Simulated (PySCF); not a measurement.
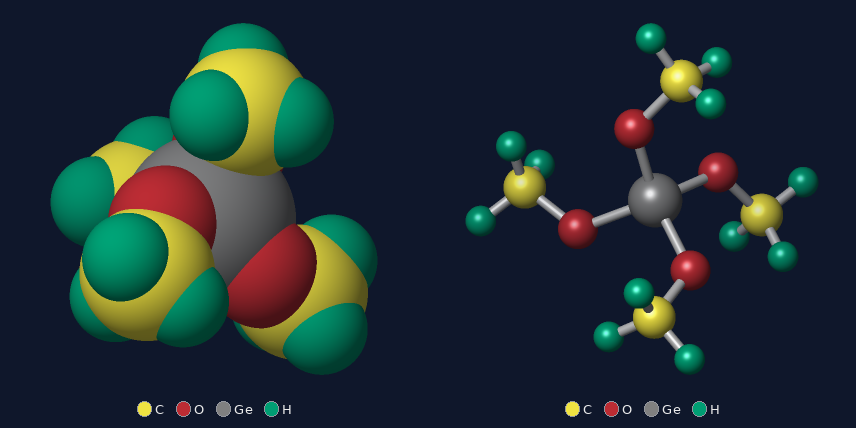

The same structure drawn twice, from different directions.

Computed geometry: GFN2-xTB optimisation. No frequency run is at hand to confirm it as a minimum.

Description:

The molecule is C₄H₁₂GeO₄. SMILES: `C[O][Ge]([O]C)([O]C)[O]C`. Coordination: 4 C tetrahedral; 4 O bent; 1 Ge tetrahedral.

More results for the same structure follow; atom numbers are the same in all pictures, views and colours differ.

## Geometry

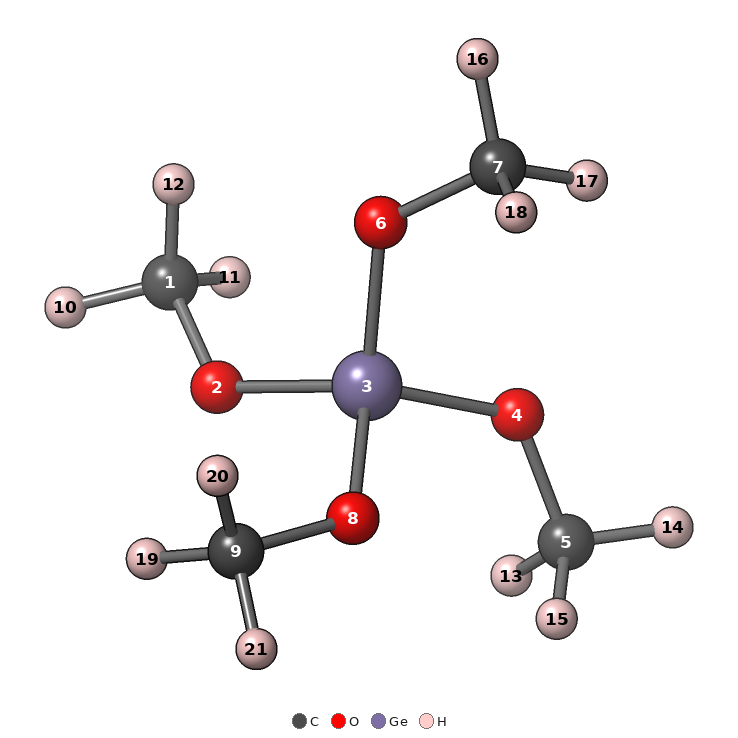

Numbered structure. No frequency run is at hand to confirm it as a minimum.

Give these bond angles: C1–O2–Ge3, O2–C1–H10, O2–C1–H12, O2–Ge3–O4, O2–Ge3–O8, Ge3–O6–C7, O4–Ge3–O6, O4–C5–H14, O4–C5–H15, O6–C7–H16, O6–C7–H18, O8–C9–H21.

```tsv
angle	degrees
C1–O2–Ge3	126.1
O2–C1–H10	106.1
O2–C1–H12	111.3
O2–Ge3–O4	117.3
O2–Ge3–O8	105.9
Ge3–O6–C7	125.8
O4–Ge3–O6	105.8
O4–C5–H14	106.2
O4–C5–H15	111.4
O6–C7–H16	106.1
O6–C7–H18	110.9
O8–C9–H21	106.1
```

## Quadrupole coupling

No frequency run is at hand to confirm it as a minimum. Electric field gradients from the ground-state density, PBE0/pcSseg-1 (PySCF 2.14.0), non-relativistic apart from any core potentials.

Give the largest field-gradient component, the quadrupole coupling constant and the asymmetry for 17O at O2 (Q = −25.6 mb), 73Ge at Ge3 (Q = −196 mb), 17O at O4 (Q = −25.6 mb), 17O at O6 (Q = −25.6 mb), 17O at O8 (Q = −25.6 mb), 2H at H10 (Q = 2.86 mb), 2H at H11 (Q = 2.86 mb).

```json
{"atom": "O2", "V_zz (a.u.)": "1.822", "e²qQ/h (MHz)": "−10.96", "η": "0.55"}
{"atom": "Ge3", "V_zz (a.u.)": "0.110", "e²qQ/h (MHz)": "−5.05", "η": "0.25"}
{"atom": "O4", "V_zz (a.u.)": "1.822", "e²qQ/h (MHz)": "−10.96", "η": "0.55"}
{"atom": "O6", "V_zz (a.u.)": "1.820", "e²qQ/h (MHz)": "−10.95", "η": "0.55"}
{"atom": "O8", "V_zz (a.u.)": "1.819", "e²qQ/h (MHz)": "−10.94", "η": "0.55"}
{"atom": "H10", "V_zz (a.u.)": "0.302", "e²qQ/h (MHz)": "0.203", "η": "0.07"}
{"atom": "H11", "V_zz (a.u.)": "0.300", "e²qQ/h (MHz)": "0.202", "η": "0.07"}
```

## Electronic properties

No frequency run is at hand to confirm it as a minimum. Properties computed with PBE0/pcSseg-1, gas phase (PySCF 2.14.0).

Estimate the dipole moment.

0.06 D.

What is the HOMO–LUMO gap?

8.41 eV.

Give the HOMO energy (Kohn–Sham orbital) at this level.

−7.92 eV.

## NMR shielding

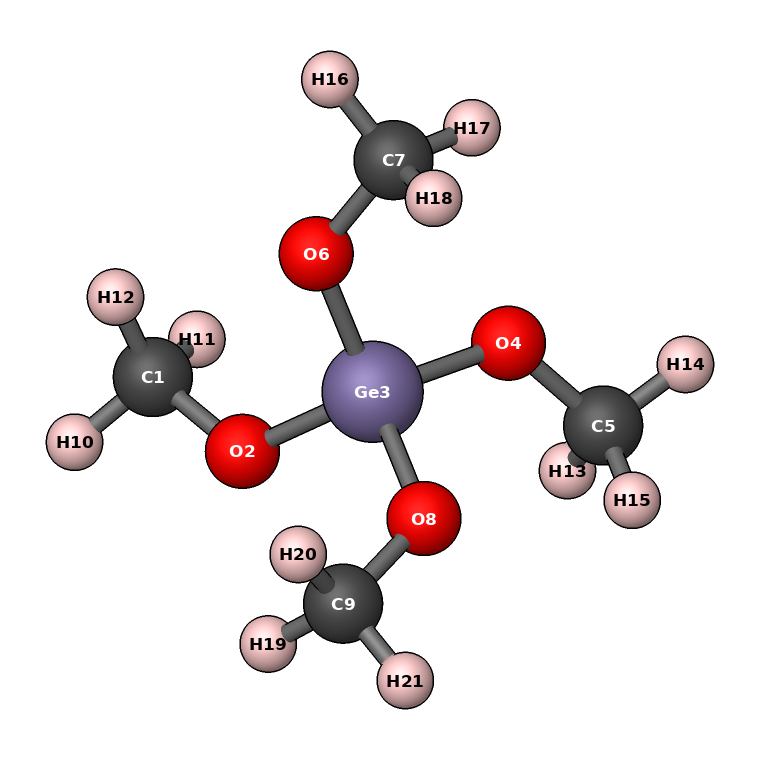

No frequency run is at hand to confirm it as a minimum. Level of theory: GIAO PBE0/pcSseg-1 NMR shielding, non-relativistic, gas phase (PySCF 2.14.0). Principal shieldings σ11 ≤ σ22 ≤ σ33, span Ω = σ33 − σ11, skew κ = 3(σiso − σ22)/Ω.

Give the shielding tensors of the C atoms.

```tsv
atom	σ11	σ22	σ33	σiso	Ω	κ
C1	101.6	102.4	185.9	130.0	84.3	0.98
C5	101.2	102.8	186.0	130.0	84.8	0.96
C7	101.7	102.5	185.9	130.0	84.1	0.98
C9	101.8	102.5	185.8	130.1	84.1	0.98
```

Shieldings and span in ppm.

The geometry is semi-empirical. Around Ge such bond lengths and angles can be off by a tenth of an ångström or more and by several degrees, and values that hang on the shape move with them.

Run time: the PBE0/pcSseg-1 NMR shielding run behind this (21 atoms in its input) needed 48 s on one thread (processor not recorded).
